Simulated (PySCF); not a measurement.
**As2 (SMILES [As]#[As]): M06-2X/def2-TZVPPD**

What is the vertical electron affinity of As2 at M06-2X/def2-TZVPPD? Input form: a Python script.

The calculation is run with PySCF 2.14.0.

5 further runs of the same task are left out: 5 set aside as unsound or not needed. Runs told in other sessions of the task aren't counted.

### 1 The system as given

The species is As2 (2 atoms), meant as a singlet with charge 0. SMILES: `[As]#[As]`. The shape comes from GFN2-xTB, which is rough for such elements, and wasn't checked as a minimum.

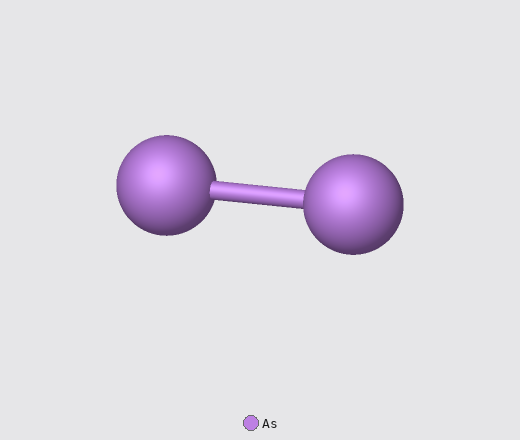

The structure, seen from a chosen angle (arsenic purple).

### 2 The energy at M06-2X/def2-TZVPPD

File job.py:

```python
from pyscf import gto, dft

system = gto.M(
    atom=[
    ('As', (0.000000, 0.000000, 0.000000)),
    ('As', (0.000000, 0.000000, 2.093970)),
],
    max_memory=1860,
    spin=0,
    verbose=3,
    basis='def2-tzvppd',
)

calc0 = dft.RKS(system)
calc0.xc = 'm06-2x'
calc0.conv_tol = 1e-10
calc0.grids.level = 5
calc0.kernel()
if not calc0.converged:
    calc0 = calc0.newton().run(calc0.mo_coeff, calc0.mo_occ)

etot = calc0.e_tot
print(f'total energy: {etot:.8f} hartree')
```

On the command line:

```bash
$ OMP_NUM_THREADS=1 python job.py
```

The program printed:

```text
converged SCF energy = -4471.78236602027
total energy: -4471.78236602 hartree
```

Wall time 16 s (1 thread of Arm Neoverse V2, shared host); peak memory 0.57 GiB.

### 3 The doublet anion, same level

File job.py:

```python
from pyscf import gto, dft

mol = gto.M(
    atom=[
    ('As', (0.000000, 0.000000, 0.000000)),
    ('As', (0.000000, 0.000000, 2.093970)),
],
    max_memory=1860,
    basis='def2-tzvppd',
    spin=1,
    verbose=3,
    charge=-1,
)

calc0 = dft.UKS(mol)
calc0.xc = 'm06-2x'
calc0.grids.level = 5
calc0.conv_tol = 1e-10
calc0.kernel()
if not calc0.converged:
    calc0 = calc0.newton().run(calc0.mo_coeff, calc0.mo_occ)

e_tot = calc0.e_tot
print('Final energy', e_tot)
```

On the command line:

```bash
$ OMP_NUM_THREADS=1 python job.py
```

The program printed:

```text
converged SCF energy = -4471.80758837176  <S^2> = 0.75445556  2S+1 = 2.0044506
Final energy -4471.807588371765
```

It took 35 s on 1 thread of Arm Neoverse V2, shared host; peak memory 0.59 GiB.

### 4 Summary of results

At M06-2X/def2-TZVPPD:

| quantity | value |
| --- | --- |
| singlet As2: total energy | -4471.78237 Eh |
| singlet As2: dipole moment | 0.00 D |
| singlet As2: HOMO energy | -8.44 eV |
| singlet As2: LUMO energy | -1.97 eV |
| singlet As2: HOMO–LUMO gap | 6.46 eV |
| doublet anion: total energy | -4471.80759 Eh |
| doublet anion: HOMO energy (highest over α and β) | 0.56 eV |
| doublet anion: LUMO energy (lowest over α and β) | 3.65 eV |
| doublet anion: ⟨S²⟩ | 0.754 |
| vertical electron affinity (to the doublet anion) | 0.686 eV |

At fixed nuclei the extra electron is bound by 0.69 eV (15.8 kcal/mol). The HOMO (doublet anion) lies at positive energy, 0.56 eV, from the functional's self-interaction, a short basis or an electron that isn't bound; only total energies against the neutral tell.
